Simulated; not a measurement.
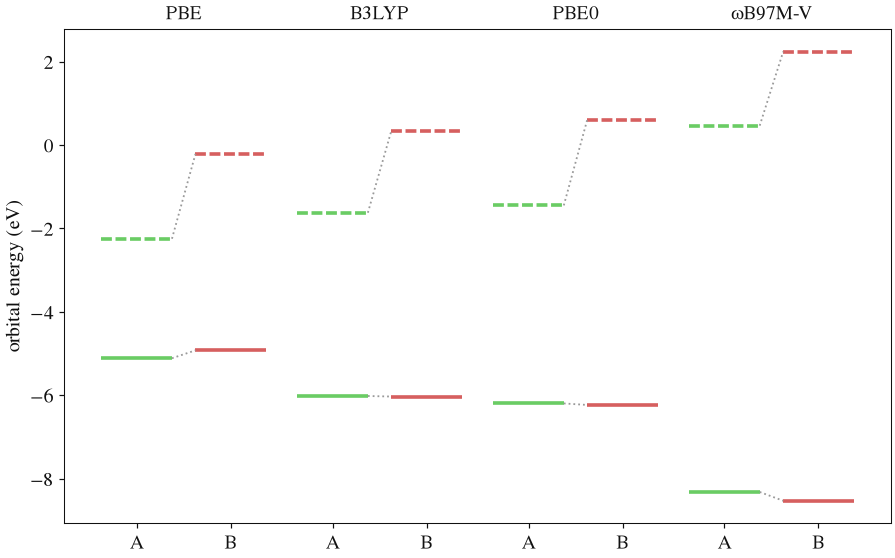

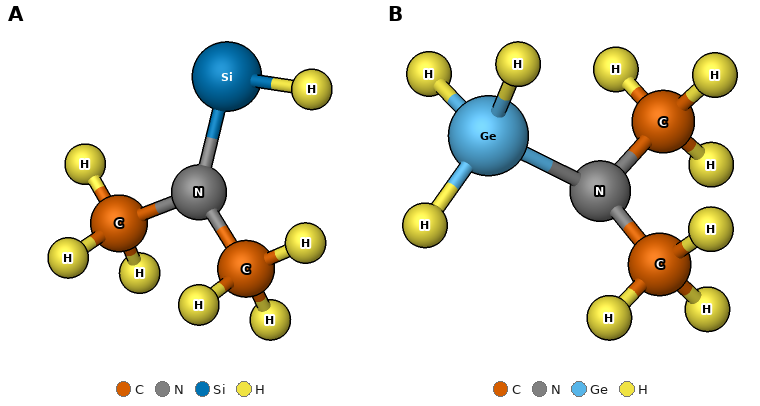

One change: A, C₂H₇NSi (SMILES CN(C)[SiH]), becomes B, C₂H₉GeN (SMILES C[N](C)[GeH3]). SiH on N is replaced by GeH₃. HOMO (solid) and LUMO (dashed) computed in def2-TZVPP at PBE0-D4/def2-TZVP geometries, both minima by their frequencies, gas phase. Empty levels above zero depend strongly on the basis.

Q: What does the change do to HOMO and LUMO?

A: PBE: the HOMO rises by 0.19 eV, the LUMO rises by 2.03 eV, and the separation goes from 2.87 to 4.71 eV. B3LYP: the HOMO hardly moves, the LUMO rises by 1.97 eV, and the separation goes from 4.39 to 6.38 eV. PBE0: the HOMO falls by 0.04 eV, the LUMO rises by 2.06 eV, and the separation goes from 4.75 to 6.84 eV. ωB97M-V: the HOMO falls by 0.21 eV, the LUMO rises by 1.78 eV, and the separation goes from 8.78 to 10.77 eV.

Q: Do the functionals agree on the effect?

A: Not on every direction; the HOMO shift lies between −0.21 and 0.19 eV and the LUMO shift between 1.78 and 2.06 eV, while the separations themselves differ by up to 6.1 eV between functionals.
